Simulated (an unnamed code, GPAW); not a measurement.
# Polarising 1T-PdSTe monolayer with a field along the normal

The dipole of the cell at several fields, atoms fixed. What does the strongest field give, and what length does the slope stand for?

Set-up. GPAW 26.7.0, plane waves (400 eV), PAW setups, PBE, 9×9 mesh, a dipole layer in the vacuum; geometry relaxed without an applied field with the unnamed code. The cell's area is 12.49 Å², and e/ε0 = 180.95 V Å.

The runs, one held back:

```tsv
field (V/Å)	dipole (e Å)
−0.2	−0.1707
−0.1	−0.1361
−0.05	−0.1188
0.05	−0.0842
0.1	−0.0668
0.2	−0.0321
0.3	?
```

**Question.** What is the dipole at 0.3 V/Å?

Worked answer. A line through the 6 points has the slope α = 0.346 e Å per V/Å and the intercept p₀ = −0.1014 e Å (r.m.s. residual 4.3e−05). At 0.3 V/Å it gives p = −0.1014 + 0.346 × 0.3 = 0.0025 e Å; the run gives 0.0028 e Å, so the response stays linear to 0.3 % of the induced part. Dividing by ε0 and the area: α/(ε0 A) = 0.346 × 180.95 / 12.49 = 5.02 Å, against 2.62 Å between the outer nuclei.

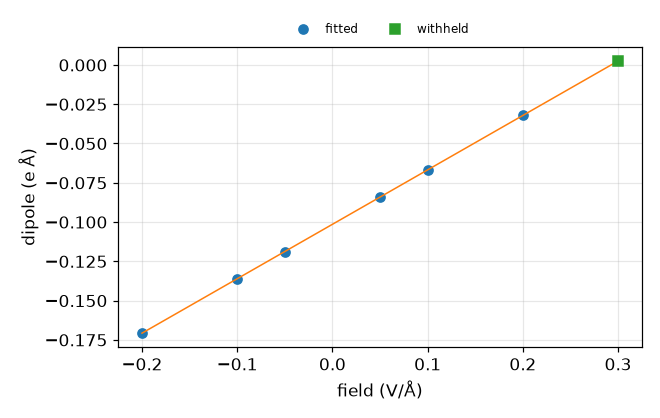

The line and the withheld run.

**Limits.** This is the electronic response alone; ions that move would add to it in polar layers. No run was spin-polarised, so magnetic states weren't tested. Spin-orbit coupling is left out, which matters for the heavier atoms here.

Measured cost of this study's runs, whether or not they are used above (PBE, TePdS, 3 atoms), on shared hosts:

| program | run | k-mesh | cutoff | hardware | runs | wall time |
| --- | --- | --- | --- | --- | --- | --- |
| unnamed code | cell relaxation | 9×9×1 | 420 eV | 4 threads of Intel Xeon Platinum 8488C (Sapphire Rapids) | 1 | 11 s |

[Logs are printed without paths, hosts, clocks, repeated set-up lines and the standing remarks that a program may print on its own settings, such as how far it seeks lower states.]
